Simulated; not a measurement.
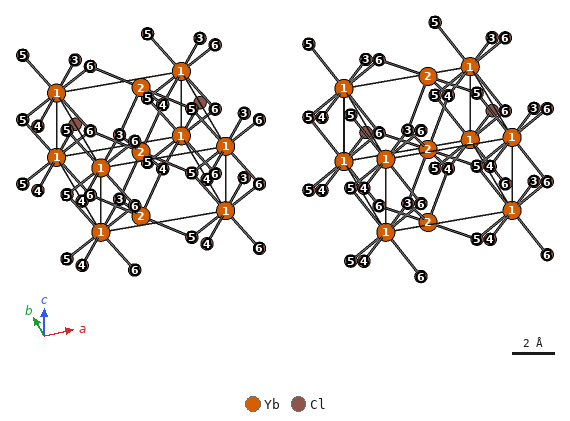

Two geometries of crystalline YbCl$_{2}$ (a generated structure, set up in Pnnm) (coarse preliminary run), drawn at one scale. One is the start of a relaxation, the other its converged end. The picture is a ball-and-stick view of the cell of the calculation, seen from a free direction.

Method: DFT PBE, scalar-relativistic, plane waves, PAW. Set-up: plane-wave cutoff 420 eV; k-point mesh 4 × 4 × 6; occupations gaussian; smearing width 0.1 eV; no spin polarisation; cell and atoms relaxed; force threshold 0.04 eV/Å; at most 70 steps.

**Which geometry has the lower energy?**

The right one is the relaxed one. Over 6 accepted moves (7 points after the start) the energy falls by 236 meV per atom. The largest force component goes from 1.6 to 0.005 eV/Å. The pressure goes from 8.41 to −0.05 GPa. At 1 point the geometry stayed and the basis and grid were re-selected for the new cell (energy shift of 0.9 meV per atom at most each time). The largest moves relative to the cell, 0.26 Å, are those of Cl3, Cl4, Cl5 and Cl6. Cl5 goes along +b. Yb stays in place. Cell: a 6.296 → 6.371 Å (+1.2 %), b 6.981 → 6.601 Å (−5.4 %), c 3.676 → 4.172 Å (+13.5 %). Volume +8.6 %. Among the contacts that change: Yb1–Cl3 3.074 → 2.783 Å, Yb1–Cl5 2.502 → 2.769 Å. Bond angles that change, for instance: Yb2–Cl3–Yb2 94.5° → 97.8°, Cl5–Yb1–Cl6 85.5° → 82.2°, Cl5–Yb1–Cl5 94.5° → 97.8°. The space group stays Pnnm (No. 58). The run took 3.5 min on 1 thread of Arm Neoverse V2, on a shared host, peak memory 0.59 GiB.

Limits of the set-up: 4f states are treated without a Hubbard U.
